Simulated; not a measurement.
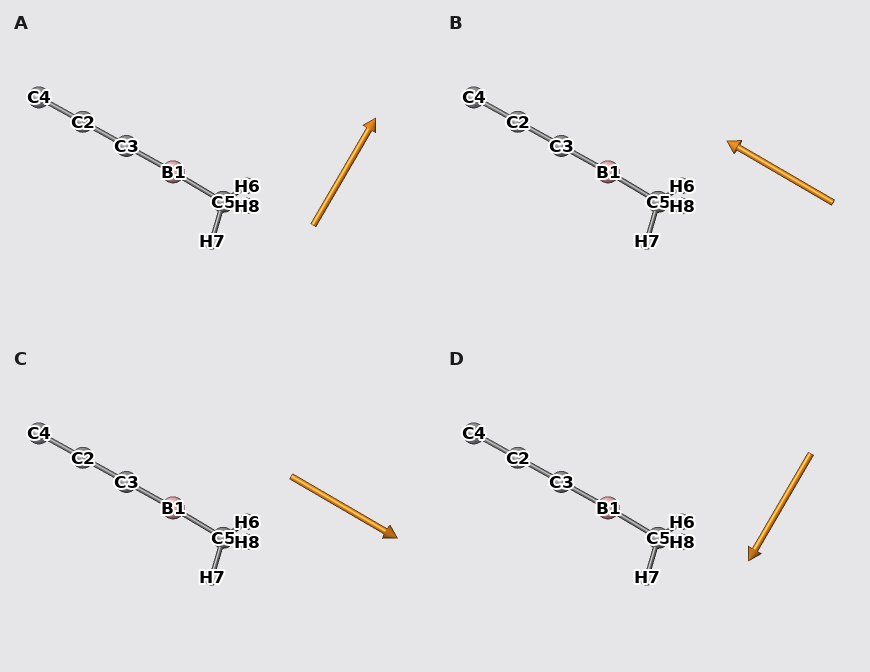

The same molecule four times, each with an arrow. Computed geometry: PBE0-D4/def2-TZVP optimisation. No frequency run is at hand to confirm it as a minimum. Level of theory: RKS PBE0-D4/def2-TZVP.

### Which arrow points along the dipole moment, from the negative to the positive end?

C. The dipole moment is 6.39 D; it points from the side of C4 to the side of H6, H7, H8 (the outermost atoms at the two ends).

Time and hardware: the PBE0-D4/def2-TZVP run behind this (8 atoms in its input) took 61 s (wall time) on 2 threads of Arm Neoverse V1. The host was shared with other jobs. The program was a development build.
